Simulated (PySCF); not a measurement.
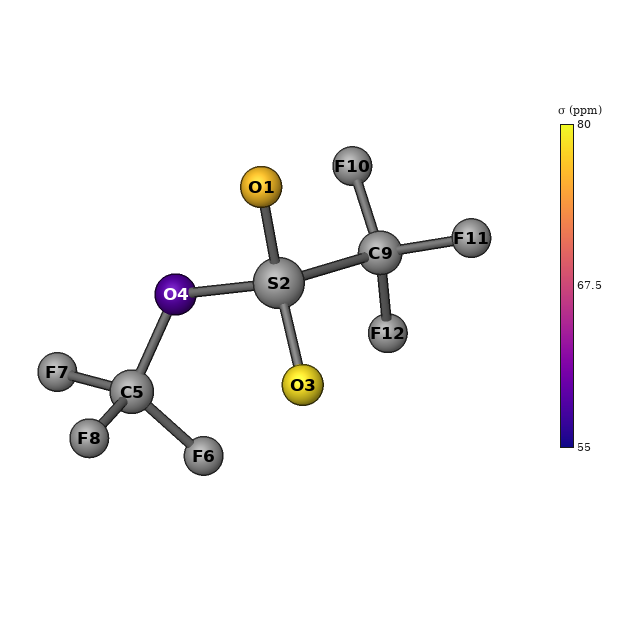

Atoms are coloured by their isotropic NMR shieldings (O only, the others grey). Computed geometry: PBE0-D3(BJ)/def2-SVP optimisation. No frequency run is at hand to confirm it as a minimum. Properties computed with GIAO WP04/pcSseg-1 NMR shielding, non-relativistic, IEF-PCM chloroform (PySCF 2.14.0).

Give the isotropic NMR shieldings of the O atoms atom by atom.

```json
{"atom": "O1", "σ (ppm)": "76.8"}
{"atom": "O3", "σ (ppm)": "78.5"}
{"atom": "O4", "σ (ppm)": "58.8"}
```

Cost: the WP04/pcSseg-1 NMR shielding run behind this (12 atoms in its input) needed 47 s of wall time on one thread (processor not recorded).
